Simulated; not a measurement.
**C3H8O (SMILES CCCO) at B3LYP/6-31G(d) (Cartesian functions)**

What is the vertical ionisation energy of C3H8O at B3LYP/6-31G* (Cartesian functions)? 

The calculation is run with an electronic-structure code.

## 1. The molecule

C3H8O: 12 atoms, total charge 0, spin state singlet. As SMILES, `CCCO`. The coordinates come from a PBE0-D4/def2-TZVP relaxation.

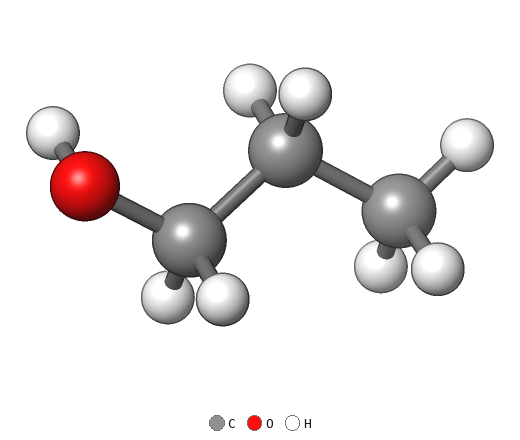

Viewed from a chosen angle; carbon grey, oxygen red, hydrogen white.

## 2. A single-point energy at B3LYP/6-31G(d) (Cartesian functions)

in.yaml

```yaml
basis:
  gaussian:
    orbitals: "6-31G*"
crystal:
  periodic: [false, false, false]
  atoms:
    - {symbol: C, position_ang: [-0.969100, 1.139200, -0.250500]}
    - {symbol: C, position_ang: [-0.161900, 0.113800, 0.526800]}
    - {symbol: C, position_ang: [0.802100, -0.651000, -0.358500]}
    - {symbol: O, position_ang: [1.602700, -1.571400, 0.351900]}
    - {symbol: H, position_ang: [-1.556100, 0.666100, -1.042600]}
    - {symbol: H, position_ang: [-1.662800, 1.676100, 0.399200]}
    - {symbol: H, position_ang: [-0.316500, 1.879500, -0.721400]}
    - {symbol: H, position_ang: [-0.839700, -0.597900, 1.015100]}
    - {symbol: H, position_ang: [0.408200, 0.599300, 1.325000]}
    - {symbol: H, position_ang: [0.247500, -1.152600, -1.166000]}
    - {symbol: H, position_ang: [1.500700, 0.042600, -0.835000]}
    - {symbol: H, position_ang: [1.022000, -2.198800, 0.790000]}
hamiltonian:
  xc: {name: B3LYP}
accuracy: high
output: {orbitals: {seedname: orbitals}}
```

The run is started by

```sh
dft run in.yaml --threads 1 --pin off --max-ram 3480MiB --events-out events.jsonl --progress --plain --runs-dir runs
```

Output:

```text
Warning: RAYON_NUM_THREADS=1 ignored (pool sized by the plan → 1); use --threads N
Functional definition: B3LYP
  name "B3LYP"
  parameter a0 = 0.2
  parameter ax = 0.72
  parameter ac = 0.81
  exchange = (1 - a0 - ax)*slater_x + ax*b88_x + a0*exact_x
  correlation = (1 - ac)*vwn_rpa_c + ac*lyp_c
1846 factors; integrals over basis functions are off by at most 2.7e-9 eV
mean field evaluation 1: about -5281.1813 eV, gradient 5.7e1 eV
mean field evaluation 2: about -5278.0550 eV, gradient 7.0e1 eV
mean field evaluation 4: about -5288.2793 eV, gradient 2.9e0 eV
mean field evaluation 8: about -5288.4703 eV, gradient 1.5e-1 eV
mean field evaluation 16: about -5288.4704 eV, gradient 2.0e-5 eV
mean field -5288.47037286 eV, -194.3477015488 hartree, gradient 5.1e-8 eV, S^2 0.000000; 0 other end points of the search recorded, 0 dependent functions left out
reference -5288.47040698 eV, -194.3477028024 hartree; 17, 17 occupied and 59, 59 virtual orbitals, 1846 factors
Total energy: -5288.47040698 eV, -194.3477028024 hartree
```

Run time: 6.9 s. Hardware: 1 thread of Arm Neoverse V1, shared host; peak memory 0.23 GiB.

## 3. The doublet cation at the same level

run.yaml

```yaml
crystal:
  periodic: [false, false, false]
  atoms:
    - {symbol: C, position_ang: [-0.969100, 1.139200, -0.250500]}
    - {symbol: C, position_ang: [-0.161900, 0.113800, 0.526800]}
    - {symbol: C, position_ang: [0.802100, -0.651000, -0.358500]}
    - {symbol: O, position_ang: [1.602700, -1.571400, 0.351900]}
    - {symbol: H, position_ang: [-1.556100, 0.666100, -1.042600]}
    - {symbol: H, position_ang: [-1.662800, 1.676100, 0.399200]}
    - {symbol: H, position_ang: [-0.316500, 1.879500, -0.721400]}
    - {symbol: H, position_ang: [-0.839700, -0.597900, 1.015100]}
    - {symbol: H, position_ang: [0.408200, 0.599300, 1.325000]}
    - {symbol: H, position_ang: [0.247500, -1.152600, -1.166000]}
    - {symbol: H, position_ang: [1.500700, 0.042600, -0.835000]}
    - {symbol: H, position_ang: [1.022000, -2.198800, 0.790000]}
basis:
  gaussian: {orbitals: "6-31G*"}
magnetization: {spin_polarized: true, initial_magnetization: 1}
hamiltonian: {xc: {name: B3LYP}}
accuracy: high
output: {orbitals: {seedname: orbitals}}
total_charge: 1
```

The run is started by

```sh
dft run run.yaml --threads 1 --pin off --max-ram 3480MiB --events-out events.jsonl --progress --plain --runs-dir runs
```

Output (excerpt; [...] marks lines left out):

```text
Warning: RAYON_NUM_THREADS=1 ignored (pool sized by the plan → 1); use --threads N
[... 7 set-up lines as earlier in the session ...]
1846 factors; integrals over basis functions are off by at most 2.7e-9 eV
mean field evaluation 1: about -5266.5035 eV, gradient 5.1e1 eV
mean field evaluation 2: about -5259.7243 eV, gradient 6.7e1 eV
mean field evaluation 4: about -5277.8205 eV, gradient 9.7e0 eV
mean field evaluation 8: about -5278.4391 eV, gradient 6.0e-1 eV
mean field evaluation 16: about -5278.4493 eV, gradient 4.0e-3 eV
mean field evaluation 32: about -5278.4493 eV, gradient 4.6e-8 eV
mean field -5278.44933592 eV, -193.9794352336 hartree, gradient 4.5e-8 eV, S^2 0.753454; 2 other end points of the search recorded, 0 dependent functions left out
reference -5278.44936700 eV, -193.9794363759 hartree; 17, 16 occupied and 59, 60 virtual orbitals, 1846 factors
Total energy: -5278.44936700 eV, -193.9794363759 hartree
```

Run time: 15 s. Hardware: 1 thread of Arm Neoverse V1, shared host; peak memory 0.33 GiB.

## 4. Summary of results

Level: B3LYP/6-31G* (Cartesian functions).

| quantity | value |
| --- | --- |
| singlet C3H8O: total energy | -194.34770 Eh |
| singlet C3H8O: HOMO energy | -7.09 eV |
| singlet C3H8O: LUMO energy | 2.16 eV |
| singlet C3H8O: HOMO–LUMO gap | 9.26 eV |
| doublet cation: total energy | -193.97944 Eh |
| doublet cation: HOMO energy (highest over α and β) | -14.86 eV |
| doublet cation: LUMO energy (lowest over α and β) | -12.82 eV |
| doublet cation: ⟨S²⟩ | 0.753 |
| vertical ionisation energy (to the doublet cation) | 10.021 eV |

**Reading.** Removing an electron at fixed nuclei costs 10.02 eV (967 kJ/mol). The negative HOMO energy of the first species, 7.09 eV, lies 2.93 eV below that difference.
